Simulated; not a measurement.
## Geometry relaxation, with input and output: TaNH2ClF4 (part 1 of 2)

System: TaNH2ClF4, multiplicity 2.
Method: UKS PBE/def2-SVP.

The input holds or restrains some coordinates. It belongs to a series of runs on one base structure; here: pulled along the bonds that form and break, towards end B. Figures and captions count atoms from 1; the log counts them from 0 in places.

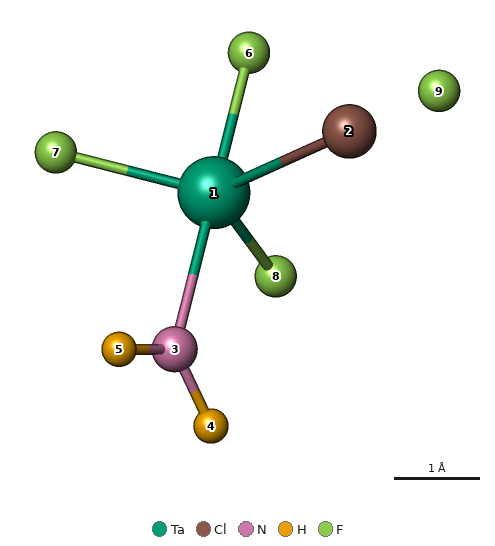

**Figure 1.** The starting structure (ball-and-stick view, seen at an oblique angle; atoms are numbered from 1 in the order of the input). Sticks mark near contacts. Bond lengths as drawn: Cl–Ta 2.72 Å, F–Ta 1.93 Å, H–N 1.06 Å and N–Ta 2.16 Å.

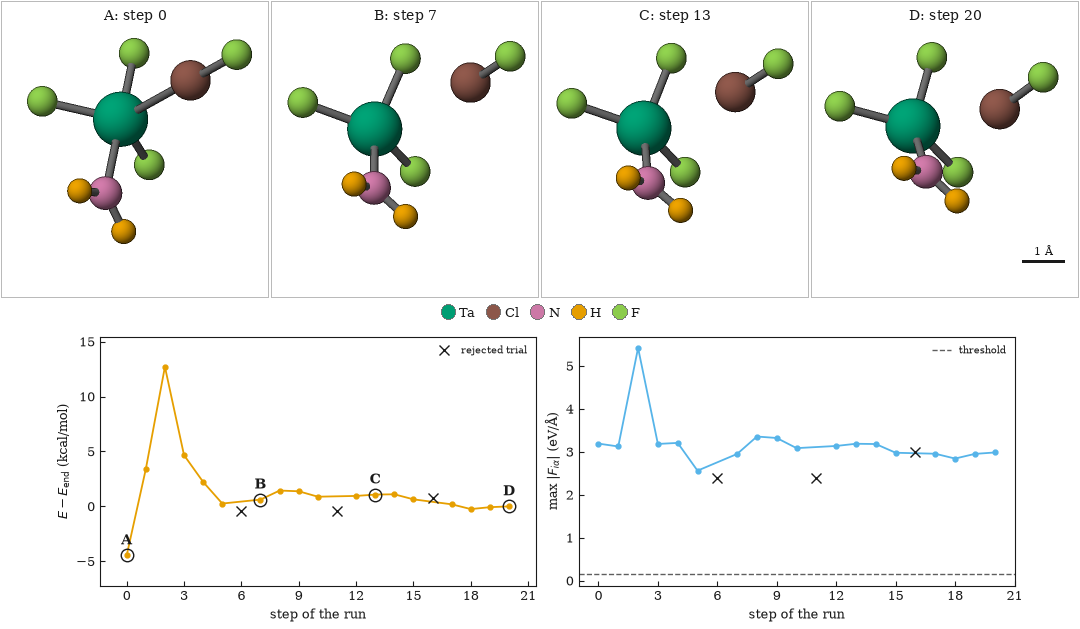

**Figure 2.** Frames of the restrained relaxation (ball-and-stick view, seen at a tilt) above the curves, on which the letters mark them (the first geometry is step 0 here and step 1 in the log).

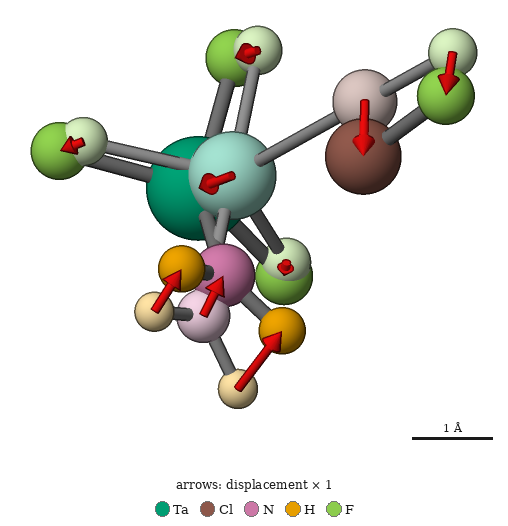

**Figure 3.** Start (faint) and end (solid) with the displacements as red arrows, at true length (ball-and-stick view, seen at a tilt). The two geometries are laid on each other by the best rigid fit. The largest move after the best rigid fit is that of H4, 0.99 Å. Largest moves by element: H 0.99 Å, Cl 0.88 Å, Ta 0.69 Å, F 0.59 Å, N 0.57 Å. Among the contacts that change: Ta1–Cl2 2.720 → 3.667 Å, Cl2–F9 1.800 → 1.602 Å, Ta1–N3 2.160 → 2.016 Å, Ta1–F7 1.930 → 1.884 Å. Bonds break: Ta1–Cl2 (2.72 → 3.67 Å). Among the angles that change: N3–Ta1–F6 180.0° → 142.6°, F7–Ta1–F8 120.0° → 146.6°, H4–N3–H5 120.0° → 109.2°. After 20 geometry steps the energy has risen by 4.46 kcal/mol. The largest force component goes from 3.2 to 3 eV/Å. The line search rejected the trial steps at points 6, 11, 16 (counted from 0) and went back. (Atoms are counted from 1 in the order of the input.)

These pictures come from the run below.

### Input file
```yaml
crystal:
  periodic: [false, false, false]
  atoms:
    - { symbol: Ta, position_ang: [0.0, 0.0, 0.0] }
    - { symbol: Cl, position_ang: [2.72, 0.0, 0.0] }
    - { symbol: "N", position_ang: [0.0, 0.0, 2.16] }
    - { symbol: H, position_ang: [-0.2456, -0.8845, 2.69] }
    - { symbol: H, position_ang: [0.2456, 0.8845, 2.69] }
    - { symbol: F, position_ang: [0.0, 0.0, -1.93] }
    - { symbol: F, position_ang: [-0.965, 1.6714, 0.0] }
    - { symbol: F, position_ang: [-0.965, -1.6714, 0.0] }
    - { symbol: F, position_ang: [4.52, 0.0, 0.0] }
magnetization:
  spin_polarized: true
  initial_magnetization: 1
basis:
  gaussian: { orbitals: def2-SVP }
hamiltonian:
  xc: pbe
relax:
  f_tol: 0.15
  max_steps: 25
  restrain:
    - { distance: [1, 8], at: 1.5, k: 30.0 }
    - { distance: [0, 1], at: 3.67, k: 30.0 }
```

Launched with:
```bash
dft run input.yaml --threads 4 --pin off --max-ram 5120MiB --backend cpu --events-out ev --progress --plain --runs-dir out
```

### What the program printed
```
The last accepted step is kept in [file] (removed where the run ends without a failure and the disk answers)
Engine: dft, aarch64-unknown-linux-gnu
Functional definition: PBE
  parameter kappa = 0.804
  parameter beta = 0.06672455060314922
  exchange = pbe_x(kappa = kappa, mu = beta*pi^2/3)
  correlation = pbe_c(beta = beta)
1379 factors; their error is unknown
mean field evaluation 1: about -26420.5891 eV, gradient 6.6e1 eV
mean field evaluation 2: about -25893.2739 eV, gradient 2.5e2 eV
mean field evaluation 4: about -26432.3735 eV, gradient 3.5e1 eV
mean field evaluation 8: about -26438.4310 eV, gradient 2.8e0 eV
mean field evaluation 16: about -26438.3862 eV, gradient 1.8e-2 eV
mean field evaluation 32: about -26437.2555 eV, gradient 2.7e0 eV
mean field -26438.38621725 eV, -971.5927729022 hartree, gradient 5.4e-5 eV, S^2 0.755259; 3 other end points of the search recorded, 0 dependent functions left out
the calculation of the forces begins
reference -26438.38628090 eV, -971.5927752412 hartree; 38, 37 occupied and 92, 93 virtual orbitals, 1379 factors
relax step   1: F+E_penalty+E_count = -26438.38621725 eV  Δ(F+E_penalty+E_count) = +0.000e0 eV  max|allowed force component| = 3.192e0 eV/Å  E_restraint = 14.88750000 eV  max|allowed force component, restraints' pulls added| = 3.431e1 eV/Å  Δτ_max = 0.0000 Å  (92 SCF iters, accepted)
  distance Cl 1 - F 8 = 1.8000 Å
  distance Ta 0 - Cl 1 = 2.7200 Å
these checks for a lower state are left out or cut short: starts, cluster_reference, orbital_swaps, neighbouring_geometries, increment
1379 factors; their error is unknown
mean field -26438.04587641 eV, -971.5802656071 hartree, gradient 1.7e-5 eV, S^2 0.753805; 0 other end points of the search recorded, 0 dependent functions left out
[... from here on the field's lines of each further geometry are left out, up to the last ...]
relax step   2: F+E_penalty+E_count = -26438.04587641 eV  Δ(F+E_penalty+E_count) = +3.403e-1 eV  max|allowed force component| = 3.125e0 eV/Å  E_restraint = 5.52819739 eV  max|allowed force component, restraints' pulls added| = 1.934e1 eV/Å  Δτ_max = 0.1949 Å  (48 SCF iters, accepted)
relax step   3: F+E_penalty+E_count = -26437.64168107 eV  Δ(F+E_penalty+E_count) = +4.042e-1 eV  max|allowed force component| = 5.419e0 eV/Å  E_restraint = 0.64781111 eV  max|allowed force component, restraints' pulls added| = 4.438e0 eV/Å  Δτ_max = 0.1949 Å  (47 SCF iters, accepted)
relax step   4: F+E_penalty+E_count = -26437.99050275 eV  Δ(F+E_penalty+E_count) = -3.488e-1 eV  max|allowed force component| = 3.184e0 eV/Å  E_restraint = 0.15676508 eV  max|allowed force component, restraints' pulls added| = 2.034e0 eV/Å  Δτ_max = 0.1950 Å  (39 SCF iters, accepted)
relax step   5: F+E_penalty+E_count = -26438.09620809 eV  Δ(F+E_penalty+E_count) = -1.057e-1 eV  max|allowed force component| = 3.208e0 eV/Å  E_restraint = 0.15530789 eV  max|allowed force component, restraints' pulls added| = 9.329e-1 eV/Å  Δτ_max = 0.1778 Å  (41 SCF iters, accepted)
relax step   6: F+E_penalty+E_count = -26438.18148002 eV  Δ(F+E_penalty+E_count) = -8.527e-2 eV  max|allowed force component| = 2.562e0 eV/Å  E_restraint = 0.23033739 eV  max|allowed force component, restraints' pulls added| = 1.389e0 eV/Å  Δτ_max = 0.1928 Å  (42 SCF iters, accepted)
relax step   7: F+E_penalty+E_count = -26438.20915485 eV  Δ(F+E_penalty+E_count) = -2.767e-2 eV  max|allowed force component| = 2.384e0 eV/Å  E_restraint = 0.26182409 eV  max|allowed force component, restraints' pulls added| = 1.875e0 eV/Å  Δτ_max = 0.1949 Å  (41 SCF iters, rejected (line search))
relax step   8: F+E_penalty+E_count = -26438.16587891 eV  Δ(F+E_penalty+E_count) = +1.560e-2 eV  max|allowed force component| = 2.951e0 eV/Å  E_restraint = 0.18713979 eV  max|allowed force component, restraints' pulls added| = 6.590e-1 eV/Å  Δτ_max = 0.0793 Å  (38 SCF iters, accepted)
relax step   9: F+E_penalty+E_count = -26438.13022626 eV  Δ(F+E_penalty+E_count) = +3.565e-2 eV  max|allowed force component| = 3.357e0 eV/Å  E_restraint = 0.14632096 eV  max|allowed force component, restraints' pulls added| = 2.649e-1 eV/Å  Δτ_max = 0.0840 Å  (37 SCF iters, accepted)
relax step  10: F+E_penalty+E_count = -26438.13302876 eV  Δ(F+E_penalty+E_count) = -2.803e-3 eV  max|allowed force component| = 3.322e0 eV/Å  E_restraint = 0.14764535 eV  max|allowed force component, restraints' pulls added| = 2.196e-1 eV/Å  Δτ_max = 0.0287 Å  (37 SCF iters, accepted)
relax step  11: F+E_penalty+E_count = -26438.15447436 eV  Δ(F+E_penalty+E_count) = -2.145e-2 eV  max|allowed force component| = 3.086e0 eV/Å  E_restraint = 0.16764644 eV  max|allowed force component, restraints' pulls added| = 3.326e-1 eV/Å  Δτ_max = 0.1320 Å  (37 SCF iters, accepted)
relax step  12: F+E_penalty+E_count = -26438.21190625 eV  Δ(F+E_penalty+E_count) = -5.743e-2 eV  max|allowed force component| = 2.399e0 eV/Å  E_restraint = 0.25602298 eV  max|allowed force component, restraints' pulls added| = 1.774e0 eV/Å  Δτ_max = 0.1951 Å  (42 SCF iters, rejected (line search))
relax step  13: F+E_penalty+E_count = -26438.15145445 eV  Δ(F+E_penalty+E_count) = +3.020e-3 eV  max|allowed force component| = 3.137e0 eV/Å  E_restraint = 0.16245555 eV  max|allowed force component, restraints' pulls added| = 2.326e-1 eV/Å  Δτ_max = 0.0236 Å  (35 SCF iters, accepted)
relax step  14: F+E_penalty+E_count = -26438.14611986 eV  Δ(F+E_penalty+E_count) = +5.335e-3 eV  max|allowed force component| = 3.188e0 eV/Å  E_restraint = 0.15213910 eV  max|allowed force component, restraints' pulls added| = 7.797e-2 eV/Å  Δτ_max = 0.0992 Å  (37 SCF iters, accepted)
relax step  15: F+E_penalty+E_count = -26438.14494399 eV  Δ(F+E_penalty+E_count) = +1.176e-3 eV  max|allowed force component| = 3.182e0 eV/Å  E_restraint = 0.14149014 eV  max|allowed force component, restraints' pulls added| = 2.297e-1 eV/Å  Δτ_max = 0.1439 Å  (41 SCF iters, accepted)
relax step  16: F+E_penalty+E_count = -26438.16492378 eV  Δ(F+E_penalty+E_count) = -1.998e-2 eV  max|allowed force component| = 2.979e0 eV/Å  E_restraint = 0.14731760 eV  max|allowed force component, restraints' pulls added| = 3.651e-1 eV/Å  Δτ_max = 0.1991 Å  (41 SCF iters, accepted)
relax step  17: F+E_penalty+E_count = -26438.15825745 eV  Δ(F+E_penalty+E_count) = +6.666e-3 eV  max|allowed force component| = 2.993e0 eV/Å  E_restraint = 0.15555998 eV  max|allowed force component, restraints' pulls added| = 5.920e-1 eV/Å  Δτ_max = 0.1936 Å  (37 SCF iters, rejected (line search))
relax step  18: F+E_penalty+E_count = -26438.18453617 eV  Δ(F+E_penalty+E_count) = -1.961e-2 eV  max|allowed force component| = 2.956e0 eV/Å  E_restraint = 0.15450002 eV  max|allowed force component, restraints' pulls added| = 3.278e-1 eV/Å  Δτ_max = 0.0941 Å  (35 SCF iters, accepted)
relax step  19: F+E_penalty+E_count = -26438.20331681 eV  Δ(F+E_penalty+E_count) = -1.878e-2 eV  max|allowed force component| = 2.844e0 eV/Å  E_restraint = 0.16949862 eV  max|allowed force component, restraints' pulls added| = 5.076e-1 eV/Å  Δτ_max = 0.0847 Å  (34 SCF iters, accepted)
relax step  20: F+E_penalty+E_count = -26438.19588862 eV  Δ(F+E_penalty+E_count) = +7.428e-3 eV  max|allowed force component| = 2.952e0 eV/Å  E_restraint = 0.15929645 eV  max|allowed force component, restraints' pulls added| = 1.932e-1 eV/Å  Δτ_max = 0.0371 Å  (34 SCF iters, accepted)
the calculation of the forces begins
reference -26438.19275424 eV, -971.5856632676 hartree; 38, 37 occupied and 92, 93 virtual orbitals, 1379 factors
relax step  21: F+E_penalty+E_count = -26438.19269280 eV  Δ(F+E_penalty+E_count) = +3.196e-3 eV  max|allowed force component| = 2.985e0 eV/Å  E_restraint = 0.15555930 eV  max|allowed force component, restraints' pulls added| = 1.281e-1 eV/Å  Δτ_max = 0.0149 Å  (33 SCF iters, accepted)
  distance Cl 1 - F 8 = 1.6018 Å
  distance Ta 0 - Cl 1 = 3.6674 Å
1379 factors; their error is unknown
mean field evaluation 192: about -26438.2773 eV, gradient 1.5e-1 eV
mean field -26438.19269280 eV, -971.5856610098 hartree, gradient 1.8e-5 eV, S^2 0.751965; 2 other end points of the search recorded, 0 dependent functions left out
the calculation of the forces begins
reference -26438.19275424 eV, -971.5856632676 hartree; 38, 37 occupied and 92, 93 virtual orbitals, 1379 factors
Total energy: -26438.19275424 eV, -971.5856632676 hartree
Atom 0 at    -0.698489     0.020298    -0.058221 Å, force     0.122461    -0.012348     0.006640 eV/Å
Atom 1 at     2.859057    -0.054540     0.829705 Å, force    -2.985331     0.075848     0.563794 eV/Å
Atom 2 at     0.323263     0.019192     1.680243 Å, force     0.024716     0.022964     0.026120 eV/Å
Atom 3 at     0.634805    -0.818004     2.187520 Å, force    -0.018696    -0.019373    -0.015977 eV/Å
Atom 4 at     0.654793     0.856939     2.174631 Å, force    -0.007762    -0.005249    -0.023274 eV/Å
Atom 5 at    -0.468344     0.049760    -1.943145 Å, force    -0.002817    -0.000089     0.026319 eV/Å
Atom 6 at    -1.260948     1.808471     0.133312 Å, force    -0.000709     0.000435     0.002506 eV/Å
Atom 7 at    -1.163168    -1.799874     0.092780 Å, force     0.002788     0.001590     0.000562 eV/Å
Atom 8 at     4.429031    -0.082241     0.513174 Å, force     2.865350    -0.063779    -0.586689 eV/Å
Dipole moment:    -0.146865     0.011236     0.515263 e Å
```

### Trajectory as extended XYZ (Å, eV, eV/Å), 21 frames, from step=1 to step=21
```
9
Properties=species:S:1:pos:R:3:forces:R:3 step=1 energy=-26438.38622
Ta    0.0000    0.0000    0.0000   -0.9927  -0.0964   1.7221
Cl    2.7200    0.0000    0.0000   -3.1919   0.0179   0.0549
N     0.0000    0.0000    2.1600   -0.0238  -0.0952  -2.4573
H    -0.2456   -0.8845    2.6900    0.4951   1.4335  -0.0996
H     0.2456    0.8845    2.6900   -0.4192  -1.4528  -0.0792
F     0.0000    0.0000   -1.9300    0.2076   0.0026   0.8218
F    -0.9650    1.6714    0.0000    1.1195  -1.3304  -0.0320
F    -0.9650   -1.6714    0.0000    1.1061   1.5102   0.1360
F     4.5200    0.0000    0.0000    1.6992   0.0105  -0.0667
9
Properties=species:S:1:pos:R:3:forces:R:3 step=2 energy=-26438.04588
Ta   -0.1943   -0.0004    0.0163    1.1347  -0.0471   1.1456
Cl    2.8914    0.0002    0.0008   -3.1251   0.0001   0.0689
N    -0.0033   -0.0008    2.1364   -0.4449   0.0899  -1.8881
H    -0.2401   -0.8695    2.6873    0.5761   1.1689  -0.1711
H     0.2410    0.8685    2.6863   -0.2763  -1.3254  -0.2149
F    -0.0011    0.0000   -1.9175    0.1315   0.0282   0.9808
F    -0.9695    1.6790   -0.0004   -0.1643   0.7158  -0.0090
F    -0.9701   -1.6771    0.0018   -0.2296  -0.6379   0.1380
F     4.5560    0.0001   -0.0009    2.3978   0.0075  -0.0503
9
Properties=species:S:1:pos:R:3:forces:R:3 step=3 energy=-26437.64168
Ta   -0.3875   -0.0013    0.0416    1.6166   0.0649   0.3981
Cl    3.0803   -0.0002   -0.0030   -5.4192  -0.0085   0.0419
N    -0.0365    0.0063    2.0938   -0.5503   0.0893  -1.0523
H    -0.2174   -0.8456    2.6766    0.4489   0.7379  -0.3012
H     0.2395    0.8362    2.6731   -0.1542  -0.8888  -0.3663
F     0.0019    0.0019   -1.8785   -0.0469   0.0284   1.1993
F    -0.9979    1.7314    0.0003   -0.4830   1.3512  -0.0126
F    -1.0023   -1.7290    0.0076   -0.5738  -1.3821   0.1137
F     4.6299    0.0003   -0.0014    5.1618   0.0077  -0.0205
```

Run time: the PBE/def2-SVP relaxation behind this (9 atoms in its input) took 62 s (wall time) on 4 threads of Arm Neoverse V2, with a peak memory of 0.25 GiB. The host was shared with other jobs. The program was a development build.
